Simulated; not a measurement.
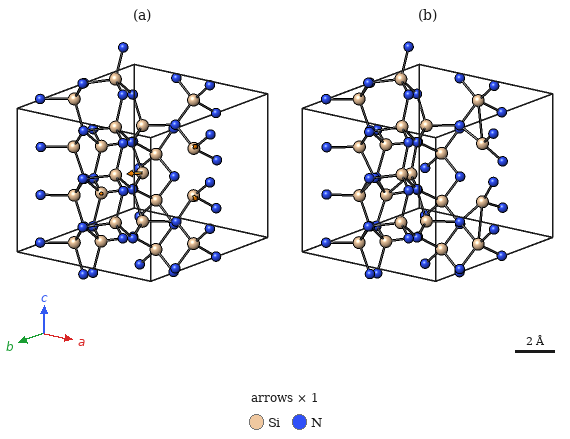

The structure of a defect cell of composition Si18N23 (cell charge +3) before (left) and after (right) a relaxation, at one scale. The orange arrows give the displacements, at their true length.

The picture is a ball-and-stick view of the cell of the calculation, reduced to other axes (origin shifted), seen from a free direction. Lengths and directions refer to the drawn axes.

Computed with DFT, PBEsol, PAW, plane waves.

The input:
```yaml
crystal:
  lattice:
    - [7.624715, 0.000000, 0.000000]
    - [-3.812357, 6.603197, 0.000000]
    - [0.000000, 0.000000, 8.731299]
  atoms:
    - { symbol: Si, position: [0.175754, 0.767096, 0.088756] }
    - { symbol: Si, position: [0.177986, 0.769273, 0.415936] }
    - { symbol: Si, position: [0.174740, 0.768514, 0.751141] }
    - { symbol: Si, position: [0.230453, 0.405263, 0.087631] }
    - { symbol: Si, position: [0.234321, 0.407043, 0.409428] }
    - { symbol: Si, position: [0.233558, 0.408796, 0.752317] }
    - { symbol: Si, position: [0.588824, 0.820983, 0.082607] }
    - { symbol: Si, position: [0.595711, 0.827023, 0.415430], spin: 0.667 }
    - { symbol: Si, position: [0.595706, 0.826229, 0.752642] }
    - { symbol: Si, position: [0.827038, 0.232057, 0.250351] }
    - { symbol: Si, position: [0.825534, 0.229631, 0.583602] }
    - { symbol: Si, position: [0.826719, 0.232190, 0.916059] }
    - { symbol: Si, position: [0.770519, 0.594953, 0.250953], spin: 0.667 }
    - { symbol: Si, position: [0.769171, 0.596002, 0.579806], spin: 0.667 }
    - { symbol: Si, position: [0.769191, 0.596423, 0.914052] }
    - { symbol: Si, position: [0.410218, 0.180054, 0.249264] }
    - { symbol: Si, position: [0.406430, 0.172429, 0.584109] }
    - { symbol: Si, position: [0.409145, 0.174281, 0.914851] }
    - { symbol: N, position: [0.331970, 0.666787, 0.083964] }
    - { symbol: N, position: [0.332205, 0.666658, 0.413058] }
    - { symbol: N, position: [0.338584, 0.671512, 0.749774] }
    - { symbol: N, position: [0.669100, 0.333456, 0.248424] }
    - { symbol: N, position: [0.670493, 0.340060, 0.584679] }
    - { symbol: N, position: [0.659309, 0.331690, 0.916503] }
    - { symbol: N, position: [0.325677, 0.033101, 0.081482] }
    - { symbol: N, position: [0.329080, 0.027900, 0.415903] }
    - { symbol: N, position: [0.327723, 0.031066, 0.749567] }
    - { symbol: N, position: [0.968146, 0.300838, 0.082194] }
    - { symbol: N, position: [0.969349, 0.300495, 0.419950] }
    - { symbol: N, position: [0.967262, 0.296494, 0.751455] }
    - { symbol: N, position: [0.701784, 0.673296, 0.081172] }
    - { symbol: N, position: [0.694287, 0.659559, 0.750319] }
    - { symbol: N, position: [0.669031, 0.973647, 0.253363] }
    - { symbol: N, position: [0.670310, 0.968131, 0.581649] }
    - { symbol: N, position: [0.671552, 0.965879, 0.921506] }
    - { symbol: N, position: [0.027720, 0.695797, 0.253275] }
    - { symbol: N, position: [0.023926, 0.696467, 0.585467] }
    - { symbol: N, position: [0.030197, 0.702458, 0.912051] }
    - { symbol: N, position: [0.299599, 0.329282, 0.247268] }
    - { symbol: N, position: [0.298420, 0.329626, 0.580759] }
    - { symbol: N, position: [0.299271, 0.334034, 0.913805] }
  symmetry: { detect: false }
kpoints:
  mp_grid: { grid: [1, 1, 1], shift: [0.25, 0.25, 0.25] }
hamiltonian:
  xc: pbesol
total_charge: 3
magnetization:
  spin_polarized: true
scf:
  occupations: { method: fermi_dirac, width: 0.01 }
relax:
  f_tol: 0.03
  max_steps: 80
  escape_saddle: false
  adjacent_minimum: "off"
output:
  forces: true
  eigenvalues: true
  populations: true
  charged_corrections: { epsilon: 8 }
```

Q: Summarise the run.

A: Over 11 geometry steps the energy falls by 2.294 eV per cell of the calculation. Largest force component: 2.1 eV/Å at the start, 0.008 eV/Å at the end. The atom that moves furthest is Si8 (0.87 Å along [−1 1 0]). By element the largest moves are Si 0.87 Å, N 0.27 Å. The cell stays as it was. Some distances before and after: Si8–N26 3.097 → 1.959 Å, Si8–Si14 3.040 → 4.142 Å, Si8–Si13 3.054 → 4.146 Å, Si8–Si16 3.893 → 3.093 Å. New bonds form: Si8–N26 (3.10 → 1.96 Å). Among the angles between lasting bonds that change: Si5–N20–Si8 119.1° → 144.3°, Si2–N20–Si8 119.5° → 95.8°, N23–Si14–N32 106.1° → 124.3°. The program noted that the starting moments weren't kept. The run may lie on a higher electronic state than the lowest, so the end point isn't shown to be the ground-state structure.

Limits of the set-up: the periodic images lie only 7.6 Å apart, so the values are limited by the cell's size; the cell is charged, on a uniform background, and energies carry no finite-size correction.
